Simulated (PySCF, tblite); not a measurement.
# CS₂: protonation

Aim: compute the protonation of CS₂ (`S=C=S`).

Computed with tblite 0.8.0 and PySCF 2.14.0 and routines of our own; the level stands in each step. Atoms count from 0.

## Step 1: The starting structure

3 atoms, charge 0, multiplicity 1; geometry from: start built from the parent or by distance geometry.

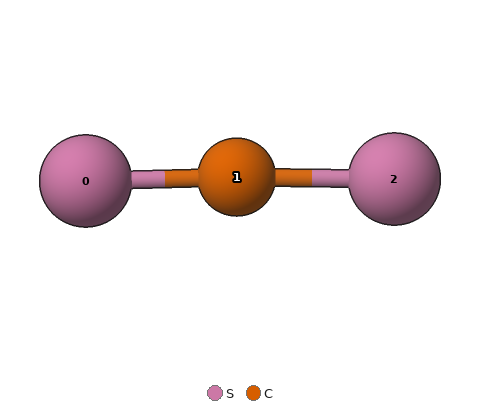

The starting geometry (sulfur pink, carbon orange).

## Step 2: Optimising the geometry with GFN2-xTB

Job settings and geometry (Å):

```
{"job": {"kind": "relax", "xc": "GFN2-xTB", "basis": "xTB"}, "charge": 0, "multiplicity": 1}
S     -1.604700     0.169500    -0.005300
C     -0.014900     0.117400    -0.023000
S      1.642600     0.018400     0.003200
```

Command:

```
$ OMP_NUM_THREADS=1 python redox_run.py task.json out
```

The driver reads the jobs from task.json and runs them one after another.

The program printed:

```text
step      E/eV     max force
  0    -233.99074    4.380
  1    -234.26538    1.876
  2    -234.30436    0.866
  3    -234.31204    0.123
  4    -234.31225    0.072
  5    -234.31243    0.067
  6    -234.31274    0.092
  7    -234.31292    0.052
  8    -234.31295    0.013
  9    -234.31295    0.001
```

Along the way:

```csv
step,energy from step 0 (eV),largest force (eV/Å)
0,0.0000,4.3804
1,-0.2746,1.8759
2,-0.3136,0.8664
3,-0.3213,0.1225
4,-0.3215,0.0723
5,-0.3217,0.0670
6,-0.3220,0.0916
7,-0.3222,0.0522
8,-0.3222,0.0130
9,-0.3222,0.0010
```

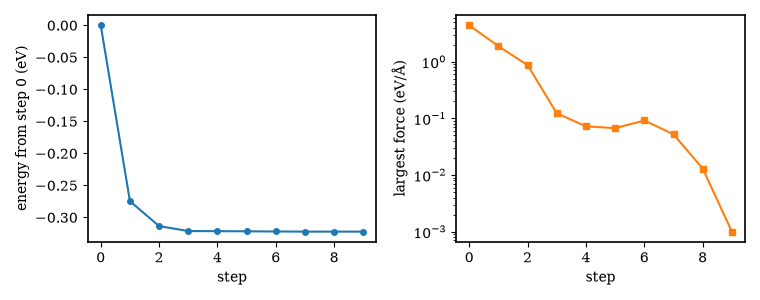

Energy and largest force along the relaxation.

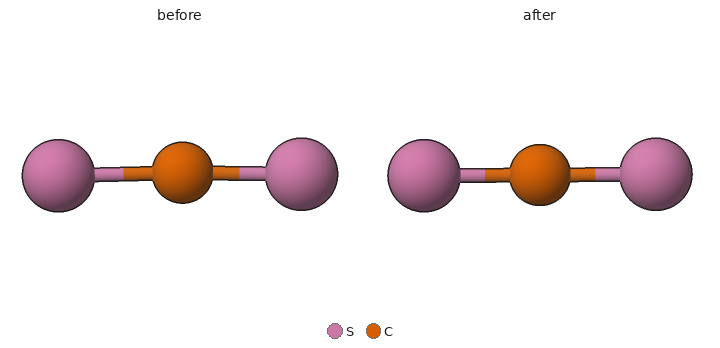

Before and after, at one scale.

Distances of close pairs at the start and the end, largest changes first:

```csv
bond,before (Å),after (Å),change (Å)
C1–S2,1.661,1.550,-0.111
S0–C1,1.591,1.550,-0.041
```

The next job starts from the end point, and lists it.

## Step 3: Infrared spectrum with GFN2-xTB

Job settings and geometry (Å):

```
{"job": {"kind": "ir", "xc": "GFN2-xTB", "basis": "xTB"}, "charge": 0, "multiplicity": 1}
S     -1.540772     0.173733    -0.012308
C      0.007651     0.101720    -0.008312
S      1.556083     0.029877    -0.004486
```

The program printed:

```text
mode    cm-1     km/mol
  1     304.5      2.92
  2     304.5      2.92
  3     705.1      0.00
  4    1649.4    404.36
ZPE 17.726  H(298)-E 28.876  G(298)-E -43.006 kJ/mol  S 241.10 J/(mol K)
```

The strongest bands and the atoms that carry them (share of the mass-weighted mode):

```csv
cm⁻¹,km/mol,atoms
304,2.9,C1 84 %
304,2.9,C1 84 %
1649,404.4,C1 84 %
```

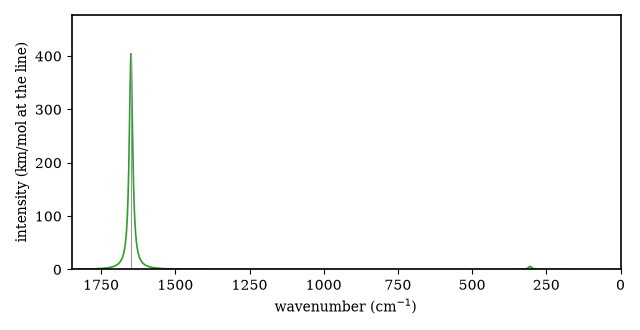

The infrared spectrum from these modes, unscaled. Lines are broadened to a width of 14 cm⁻¹ (Lorentzian).

## Step 4: Geometry optimisation at PBE0-D3(BJ)/def2-SVP

Job settings and geometry (Å):

```
{"job": {"xc": "PBE0", "basis": "def2-SVP", "d3": "d3bj", "grid": 1, "kind": "geom"}, "charge": 0, "multiplicity": 1}
S     -1.540772     0.173733    -0.012308
C      0.007651     0.101720    -0.008312
S      1.556083     0.029877    -0.004486
```

The program printed:

```text
step   0  E = -833.89034606  max force = 0.006569
step   1  E = -833.89041797  max force = 0.000016
step   2  E = -833.89041790  max force = 0.000014
optimisation converged
```

Wall time 1.8 s (1 thread of Arm Neoverse V1, shared host).

Step by step:

```csv
step,energy from step 0 (eV),largest force component (eV/Å)
0,0.0000,0.3378
1,-0.0020,0.0008
2,-0.0020,0.0007
```

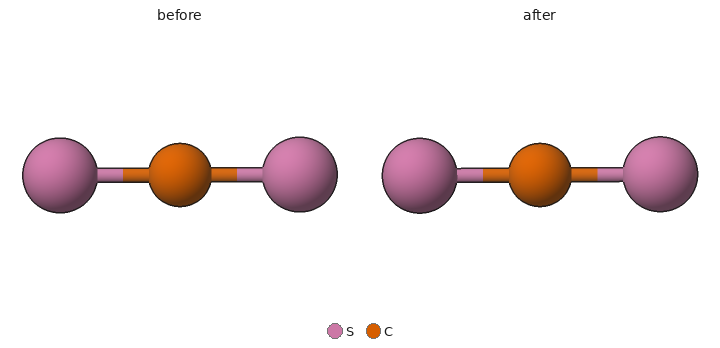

Before and after, at one scale.

Distances of close pairs at the start and the end, largest changes first:

```csv
bond,before (Å),after (Å),change (Å)
S0–C1,1.550,1.556,+0.006
C1–S2,1.550,1.556,+0.006
```

The next job starts from the end point, and lists it.

```csv
at the end point,value
point group (found at 0.08 Å tolerance),Dinfh
"rotational constants (GHz, main isotopes)","3.265, 3.265"
dipole moment (D),0.00
```

## Step 5: Harmonic vibrations (CS2): PBE0-D3(BJ)/def2-SVP

Job settings and geometry (Å):

```
{"job": {"xc": "PBE0", "basis": "def2-SVP", "d3": "d3bj", "grid": 2, "kind": "hessian"}, "charge": 0, "multiplicity": 1}
S     -1.546251     0.179410    -0.012090
C      0.007711     0.101821    -0.008177
S      1.561674     0.024300    -0.004327
```

The program printed:

```text
coarse grid: 4336 points
cycle   1  E = -833.8033753163  dE =  3.820e-01  |g| = 1.971e-01  |ddm| = 2.241e+00
cycle   2  E = -833.7711267287  dE =  3.225e-02  |g| = 4.094e-01  |ddm| = 4.957e-01
cycle   3  E = -833.8143324108  dE = -4.321e-02  |g| = 1.714e-02  |ddm| = 3.340e-01
cycle   4  E = -833.8144115326  dE = -7.912e-05  |g| = 6.516e-03  |ddm| = 3.326e-02
cycle   5  E = -833.8144238140  dE = -1.228e-05  |g| = 2.299e-04  |ddm| = 7.191e-03
cycle   6  E = -833.8144238283  dE = -1.430e-08  |g| = 3.959e-05  |ddm| = 4.833e-04
final grid: 34704 points
cycle   7  E = -833.8904089627  dE =  3.123e-06  |g| = 7.969e-03  |ddm| = 1.965e-02
cycle   8  E = -833.8903578194  dE =  5.114e-05  |g| = 1.592e-02  |ddm| = 2.013e-02
cycle   9  E = -833.8904249966  dE = -6.718e-05  |g| = 9.255e-04  |ddm| = 1.389e-02
cycle  10  E = -833.8904252476  dE = -2.510e-07  |g| = 1.622e-05  |ddm| = 1.122e-03
cycle  11  E = -833.8904252475  dE =  3.126e-11  |g| = 1.731e-05  |ddm| = 5.222e-05
cycle  12  E = -833.8904252476  dE = -1.077e-10  |g| = 3.932e-06  |ddm| = 2.871e-05
cycle  13  E = -833.8904252476  dE = -8.527e-12  |g| = 8.209e-08  |ddm| = 5.771e-06
converged SCF energy = -833.8904252476

mode    cm-1
  1     409.7
  2     409.7
  3     699.2
  4    1622.8
ZPE 18.790  H(298)-E 29.346  G(298)-E -41.400 kJ/mol  S 237.29 J/(mol K)
```

Run time: 6.7 s. Hardware: 1 thread of Arm Neoverse V1, shared host; peak memory 0.59 GiB.

Zero-point energy 18.79 kJ/mol (xTB gave 17.73).

## Step 6: Single point (CS₂): wB97X-D3(BJ)/def2-TZVP

Geometry: PBE0-D3(BJ)/def2-SVP.

Job settings and geometry (Å):

```
{"job": {"kind": "sp", "xc": "wB97X", "basis": "def2-TZVP", "d3": "d3bj", "grid": 2}, "charge": 0, "multiplicity": 1}
S     -1.546251     0.179410    -0.012090
C      0.007711     0.101821    -0.008177
S      1.561674     0.024300    -0.004327
```

The program printed:

```text
coarse grid: 4336 points
cycle   1  E = -834.4905472115  dE =  4.225e-01  |g| = 4.434e-01  |ddm| = 1.765e+00
cycle   2  E = -834.4518158867  dE =  3.873e-02  |g| = 6.444e-01  |ddm| = 5.569e-01
cycle   3  E = -834.5465455559  dE = -9.473e-02  |g| = 3.241e-02  |ddm| = 3.125e-01
cycle   4  E = -834.5468099993  dE = -2.644e-04  |g| = 7.882e-03  |ddm| = 3.501e-02
cycle   5  E = -834.5468236345  dE = -1.364e-05  |g| = 9.743e-04  |ddm| = 7.250e-03
cycle   6  E = -834.5468242066  dE = -5.721e-07  |g| = 2.257e-04  |ddm| = 2.242e-03
final grid: 34704 points
cycle   7  E = -834.5511018270  dE = -1.084e-05  |g| = 2.957e-03  |ddm| = 2.055e-02
cycle   8  E = -834.5511011637  dE =  6.633e-07  |g| = 3.337e-03  |ddm| = 3.194e-03
cycle   9  E = -834.5511035423  dE = -2.379e-06  |g| = 3.260e-04  |ddm| = 1.825e-03
cycle  10  E = -834.5511035666  dE = -2.423e-08  |g| = 7.386e-05  |ddm| = 3.059e-04
cycle  11  E = -834.5511035681  dE = -1.559e-09  |g| = 8.407e-06  |ddm| = 7.848e-05
converged SCF energy = -834.5511035681
```

Wall time 1.3 s (1 thread of Arm Neoverse V1, shared host).

## Step 7: Optimising the geometry with GFN2-xTB

This step treats CHS₂+, `S=C=[SH+]`.

Job settings and geometry (Å):

```
{"job": {"kind": "relax", "xc": "GFN2-xTB", "basis": "xTB"}, "charge": 1, "multiplicity": 1}
S     -1.530000     0.173300    -0.017400
C     -0.003000     0.110500    -0.031200
S      1.579100     0.016700    -0.001100
H     -1.999200     0.665800     1.183400
```

The program printed:

```text
step      E/eV     max force
  0    -233.93649    7.168
  1    -234.02206    7.666
  2    -234.29805    0.808
  3    -234.32153    0.641
  4    -234.37706    0.529
  5    -234.38747    0.386
  6    -234.39248    0.143
  7    -234.39346    0.133
  8    -234.39449    0.129
  9    -234.39605    0.194
 10    -234.39871    0.240
 11    -234.40073    0.154
 12    -234.40128    0.049
 13    -234.40136    0.025
 14    -234.40138    0.020
 15    -234.40139    0.016
 16    -234.40141    0.016
 17    -234.40143    0.013
 18    -234.40143    0.004
```

Step by step:

```csv
step,energy from step 0 (eV),largest force (eV/Å)
0,0.0000,7.1683
1,-0.0856,7.6657
2,-0.3616,0.8083
3,-0.3850,0.6408
4,-0.4406,0.5292
5,-0.4510,0.3865
6,-0.4560,0.1430
7,-0.4570,0.1333
8,-0.4580,0.1292
9,-0.4596,0.1937
10,-0.4622,0.2396
11,-0.4642,0.1541
12,-0.4648,0.0493
13,-0.4649,0.0245
14,-0.4649,0.0201
15,-0.4649,0.0161
16,-0.4649,0.0157
17,-0.4649,0.0132
18,-0.4649,0.0041
```

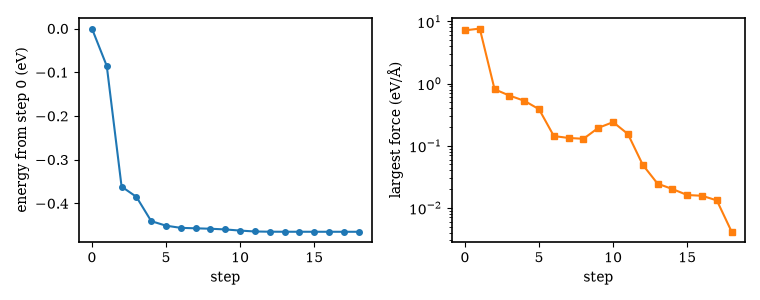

Energy and largest force along the relaxation.

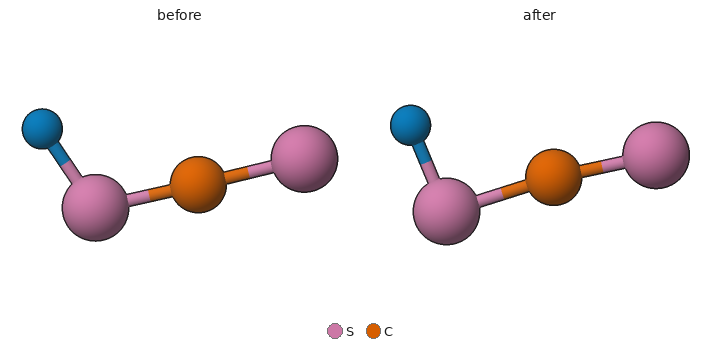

Before and after, at one scale.

Distances of close pairs at the start and the end, largest changes first:

```csv
bond,before (Å),after (Å),change (Å)
S0–C1,1.528,1.634,+0.105
C1–S2,1.585,1.519,-0.066
S0–H3,1.380,1.356,-0.024
```

The end geometry stands in the next job.

## Step 8: Infrared spectrum with GFN2-xTB

Job settings and geometry (Å):

```
{"job": {"kind": "ir", "xc": "GFN2-xTB", "basis": "xTB"}, "charge": 1, "multiplicity": 1}
S     -1.631542     0.156030    -0.086739
C     -0.003150     0.122111     0.039347
S      1.513763     0.037601     0.021527
H     -1.832157     0.650493     1.159598
```

The program printed:

```text
mode    cm-1     km/mol
  1     275.4      7.57
  2     304.4      3.01
  3     629.8      4.76
  4     820.1     22.24
  5    1559.1    237.96
  6    2228.4     32.36
ZPE 34.794  H(298)-E 47.566  G(298)-E -33.298 kJ/mol  S 271.22 J/(mol K)
```

Which atoms move in the most intense modes:

```csv
cm⁻¹,km/mol,atoms
275,7.6,"C1 74 %, H3 11 %"
304,3.0,C1 83 %
630,4.8,"S0 51 %, S2 43 %"
820,22.2,H3 83 %
1559,238.0,"C1 82 %, S2 15 %"
2228,32.4,H3 97 %
```

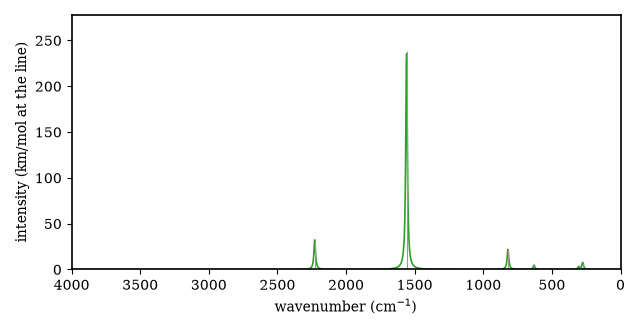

The infrared spectrum from these modes, unscaled. Lines are broadened to a width of 14 cm⁻¹ (Lorentzian).

## Step 9: Optimising the geometry at PBE0-D3(BJ)/def2-SVP

This step treats CHS₂+, `S=C=[SH+]`.

Job settings and geometry (Å):

```
{"job": {"xc": "PBE0", "basis": "def2-SVP", "d3": "d3bj", "grid": 1, "kind": "geom"}, "charge": 1, "multiplicity": 1}
S     -1.631542     0.156030    -0.086739
C     -0.003150     0.122111     0.039347
S      1.513763     0.037601     0.021527
H     -1.832157     0.650493     1.159598
```

The program printed:

```text
step   0  E = -834.14837328  max force = 0.017907
step   1  E = -834.14677268  max force = 0.008814
step   2  E = -834.14798931  max force = 0.006289
step   3  E = -834.14861666  max force = 0.000714
step   4  E = -834.14862053  max force = 0.000167
optimisation converged
```

It took 3.7 s on 1 thread of Arm Neoverse V1, shared host.

Relaxation path: (the energy doesn't fall at every step)

```csv
step,energy from step 0 (eV),largest force component (eV/Å)
0,0.0000,0.9208
1,0.0436,0.4532
2,0.0104,0.3234
3,-0.0066,0.0367
4,-0.0067,0.0086
```

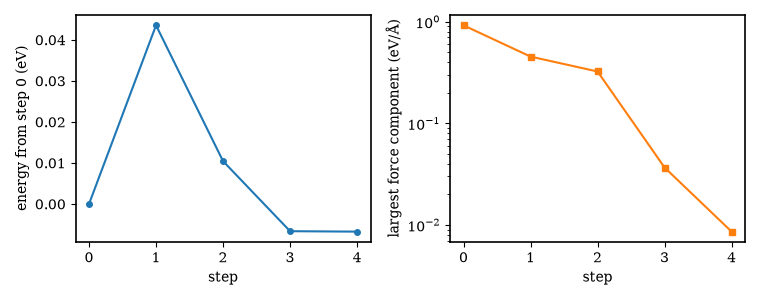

Energy and force, step by step.

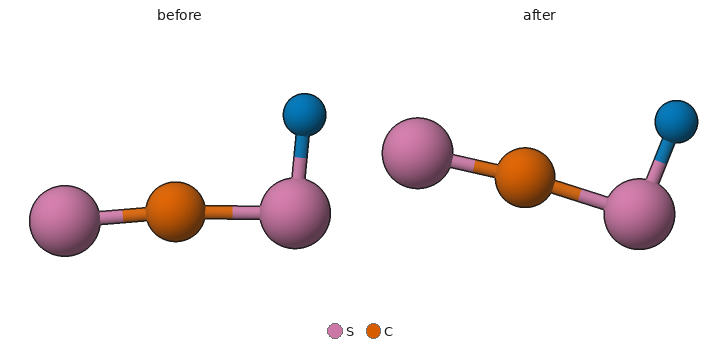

The geometry before (left) and after (right).

Distances of close pairs at the start and the end, largest changes first:

```csv
bond,before (Å),after (Å),change (Å)
C1–S2,1.519,1.507,-0.012
S0–H3,1.356,1.366,+0.010
S0–C1,1.634,1.640,+0.006
```

The next job starts from the end point, and lists it.

```csv
at the end point,value
point group (found at 0.08 Å tolerance),Cs
"rotational constants (GHz, main isotopes)","278.1, 3.136, 3.101"
```

## Step 10: Harmonic vibrations (CHS₂+, S=C=[SH+]): PBE0-D3(BJ)/def2-SVP

Job settings and geometry (Å):

```
{"job": {"xc": "PBE0", "basis": "def2-SVP", "d3": "d3bj", "grid": 2, "kind": "hessian"}, "charge": 1, "multiplicity": 1}
S     -1.472937     0.049613    -0.394880
C      0.058209     0.163649     0.181378
S      1.505728     0.223011     0.597424
H     -2.044204     0.529852     0.749369
```

The program printed:

```text
coarse grid: 4960 points
cycle   1  E = -834.0397032591  dE =  7.612e-01  |g| = 3.137e-01  |ddm| = 2.354e+00
cycle   2  E = -833.9382734978  dE =  1.014e-01  |g| = 7.063e-01  |ddm| = 8.593e-01
cycle   3  E = -834.0696330666  dE = -1.314e-01  |g| = 8.684e-02  |ddm| = 6.124e-01
cycle   4  E = -834.0713979159  dE = -1.765e-03  |g| = 4.525e-02  |ddm| = 1.700e-01
cycle   5  E = -834.0721597688  dE = -7.619e-04  |g| = 9.392e-03  |ddm| = 7.120e-02
cycle   6  E = -834.0721853689  dE = -2.560e-05  |g| = 8.895e-04  |ddm| = 1.036e-02
cycle   7  E = -834.0721856444  dE = -2.755e-07  |g| = 3.041e-04  |ddm| = 1.447e-03
final grid: 40072 points
cycle   8  E = -834.1486114631  dE =  5.834e-06  |g| = 8.549e-03  |ddm| = 1.989e-02
cycle   9  E = -834.1485240561  dE =  8.741e-05  |g| = 1.972e-02  |ddm| = 2.344e-02
cycle  10  E = -834.1486294625  dE = -1.054e-04  |g| = 1.880e-03  |ddm| = 1.750e-02
cycle  11  E = -834.1486305792  dE = -1.117e-06  |g| = 4.801e-04  |ddm| = 2.917e-03
cycle  12  E = -834.1486306670  dE = -8.777e-08  |g| = 3.290e-05  |ddm| = 7.099e-04
cycle  13  E = -834.1486306674  dE = -4.095e-10  |g| = 1.122e-05  |ddm| = 5.257e-05
cycle  14  E = -834.1486306674  dE = -4.457e-11  |g| = 1.430e-06  |ddm| = 1.572e-05
converged SCF energy = -834.1486306674

mode    cm-1
  1     323.4
  2     376.4
  3     635.4
  4     910.7
  5    1615.0
  6    2608.6
ZPE 38.696  H(298)-E 51.030  G(298)-E -28.996 kJ/mol  S 268.41 J/(mol K)
```

It took 10 s on 1 thread of Arm Neoverse V1, shared host; peak memory 0.74 GiB.

Zero-point energy 38.70 kJ/mol (xTB gave 34.79).

## Step 11: Single point (CHS2+, S=C=[SH+]): wB97X-D3(BJ)/def2-TZVP

Geometry: PBE0-D3(BJ)/def2-SVP.

Job settings and geometry (Å):

```
{"job": {"kind": "sp", "xc": "wB97X", "basis": "def2-TZVP", "d3": "d3bj", "grid": 2}, "charge": 1, "multiplicity": 1}
S     -1.472937     0.049613    -0.394880
C      0.058209     0.163649     0.181378
S      1.505728     0.223011     0.597424
H     -2.044204     0.529852     0.749369
```

The program printed:

```text
coarse grid: 4960 points
cycle   1  E = -834.7054091708  dE =  8.470e-01  |g| = 5.763e-01  |ddm| = 1.849e+00
cycle   2  E = -834.6431564552  dE =  6.225e-02  |g| = 8.631e-01  |ddm| = 8.396e-01
cycle   3  E = -834.8147676181  dE = -1.716e-01  |g| = 7.714e-02  |ddm| = 4.529e-01
cycle   4  E = -834.8158351183  dE = -1.068e-03  |g| = 2.908e-02  |ddm| = 1.054e-01
cycle   5  E = -834.8160928977  dE = -2.578e-04  |g| = 9.062e-03  |ddm| = 3.683e-02
cycle   6  E = -834.8161322576  dE = -3.936e-05  |g| = 3.565e-03  |ddm| = 1.123e-02
cycle   7  E = -834.8161482241  dE = -1.597e-05  |g| = 1.385e-03  |ddm| = 7.792e-03
cycle   8  E = -834.8161521274  dE = -3.903e-06  |g| = 4.796e-04  |ddm| = 4.439e-03
final grid: 40072 points
cycle   9  E = -834.8207532575  dE = -1.215e-05  |g| = 2.948e-03  |ddm| = 2.138e-02
cycle  10  E = -834.8207525349  dE =  7.226e-07  |g| = 3.463e-03  |ddm| = 3.420e-03
cycle  11  E = -834.8207551165  dE = -2.582e-06  |g| = 4.633e-04  |ddm| = 2.010e-03
cycle  12  E = -834.8207551867  dE = -7.011e-08  |g| = 1.522e-04  |ddm| = 4.351e-04
cycle  13  E = -834.8207552104  dE = -2.371e-08  |g| = 7.458e-05  |ddm| = 2.823e-04
cycle  14  E = -834.8207552179  dE = -7.574e-09  |g| = 3.204e-05  |ddm| = 1.637e-04
converged SCF energy = -834.8207552179
```

Run time: 1.8 s. Hardware: 1 thread of Arm Neoverse V1, shared host.

## Step 12: Single point (CS2): wB97X-D3(BJ)/def2-TZVP in acetone

Geometry: PBE0-D3(BJ)/def2-SVP.

Job settings and geometry (Å):

```
{"job": {"kind": "sp", "xc": "wB97X", "basis": "def2-TZVP", "d3": "d3bj", "grid": 2, "solvent": "acetone"}, "charge": 0, "multiplicity": 1}
S     -1.546251     0.179410    -0.012090
C      0.007711     0.101821    -0.008177
S      1.561674     0.024300    -0.004327
```

The program printed:

```text
final grid: 34704 points
cycle   1  E = -834.5516046985  dE = -2.004e-05  |g| = 2.657e-03  |ddm| = 1.398e-02
cycle   2  E = -834.5516056376  dE = -9.391e-07  |g| = 2.503e-03  |ddm| = 4.837e-03
cycle   3  E = -834.5516071285  dE = -1.491e-06  |g| = 4.388e-04  |ddm| = 1.571e-03
cycle   4  E = -834.5516072182  dE = -8.969e-08  |g| = 1.096e-04  |ddm| = 7.788e-04
cycle   5  E = -834.5516072247  dE = -6.521e-09  |g| = 2.522e-05  |ddm| = 2.686e-04
converged SCF energy = -834.5516072247
```

It took 1 s on 1 thread of Arm Neoverse V1, shared host.

## Step 13: Single point (CHS₂+, S=C=[SH+]): wB97X-D3(BJ)/def2-TZVP in acetone

Geometry: PBE0-D3(BJ)/def2-SVP.

Job settings and geometry (Å):

```
{"job": {"kind": "sp", "xc": "wB97X", "basis": "def2-TZVP", "d3": "d3bj", "grid": 2, "solvent": "acetone"}, "charge": 1, "multiplicity": 1}
S     -1.472937     0.049613    -0.394880
C      0.058209     0.163649     0.181378
S      1.505728     0.223011     0.597424
H     -2.044204     0.529852     0.749369
```

The program printed:

```text
final grid: 40072 points
cycle   1  E = -834.9150437886  dE = -4.027e-04  |g| = 2.105e-02  |ddm| = 9.901e-02
cycle   2  E = -834.9150280424  dE =  1.575e-05  |g| = 2.363e-02  |ddm| = 3.254e-02
cycle   3  E = -834.9151620866  dE = -1.340e-04  |g| = 2.467e-03  |ddm| = 1.451e-02
cycle   4  E = -834.9151644850  dE = -2.398e-06  |g| = 7.065e-04  |ddm| = 4.889e-03
cycle   5  E = -834.9151647809  dE = -2.960e-07  |g| = 2.050e-04  |ddm| = 2.136e-03
cycle   6  E = -834.9151648030  dE = -2.208e-08  |g| = 7.540e-05  |ddm| = 3.060e-04
cycle   7  E = -834.9151648110  dE = -8.008e-09  |g| = 2.721e-05  |ddm| = 1.884e-04
converged SCF energy = -834.9151648110
```

It took 1.5 s on 1 thread of Arm Neoverse V1, shared host.

(Part 1 of 2 ends here.)
